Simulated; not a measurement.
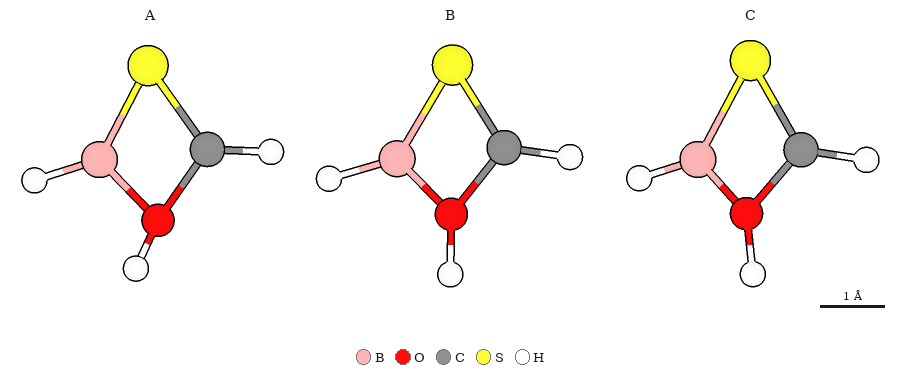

3 geometries from one relaxation of CH3BOS, in shuffled order. A ball-and-stick model, seen from a free direction.

It is one of the separated reactants of a reaction.

Theory: RKS PBE-D4/def2-SVP. Settings: force threshold 0.03 eV/Å; at most 250 steps.

Question: Put them in the order of the run, from the start to the converged end.

Answer: C, B, A. They are steps 0, 3, 12, at +18.9 kcal/mol, +2.99 kcal/mol relative to the last. The energy falls by 18.9 kcal/mol in 11 accepted moves (12 points after the start). Largest force component: 4.2 eV/Å at the start, 0.0097 eV/Å at the end. The line search rejected the trial step at point 6 of the run. The largest move after the best rigid fit is that of the O atom, 0.33 Å. Largest moves by element: O 0.33 Å, H 0.30 Å, C 0.20 Å, S 0.11 Å, B 0.10 Å. Near-neighbour distances that change, for instance: C–O 1.421 → 1.657 Å, B–O 1.369 → 1.456 Å, C–S 1.836 → 1.890 Å, B–S 1.811 → 1.758 Å. Among the angles between lasting bonds that change: B–O–H 138.5° → 119.8°, O–C–H 111.4° → 98.1°, C–O–H 125.7° → 113.2°.

Run time: the run behind this (7 atoms in its input) needed 17 s on 2 threads of Arm Neoverse V2. Launch command: `dft run in.yaml --threads 2 --pin off --events-out ev --progress --plain --max-ram 4352MiB`. The host was shared, so the time is rough. The program was a development build.
